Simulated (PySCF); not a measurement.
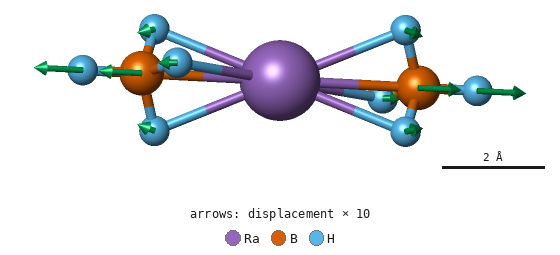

A relaxation of RaB$_{2}$H$_{8}$. The starting structure is drawn; green arrows show the displacements, 10 times their true length. The two geometries are superimposed by the best rigid fit.

Style: ball-and-stick. Shown at a tilt.

Level of theory: RKS B3LYP, Ra CRENBL with ECP78, B def2-SVP, H def2-SVP; non-relativistic Hamiltonian with scalar-relativistic core potentials; density fitting in PySCF 2.14.0. Set-up: symmetry kept (D3d).

Describe the change and its energy.

Answer. The largest moves after the best rigid fit, 0.10 Å, are those of H atoms. By element the largest moves are H 0.10 Å, B 0.09 Å. Ra stays in place. Near-neighbour distances that change, for instance: B–Ra 2.818 → 2.906 Å, H–Ra 2.676 → 2.704 Å, B–H 1.200 → 1.212 Å, B–H 1.250 → 1.257 Å. Among the angles between lasting bonds that change: Ra–H–B 83.3° → 86.2°, H–B–H 109.5° → 107.0°, H–B–H 109.4° → 111.8°. After 7 geometry steps the energy has fallen by 1.65 kcal/mol. Largest force component: 0.62 eV/Å at the start, 0.0021 eV/Å at the end.

Time and hardware: the PySCF run behind this (11 atoms in its input) took 57 s of wall time on 2 threads of AMD EPYC 7R43 (Zen 3). The host was shared with other jobs.
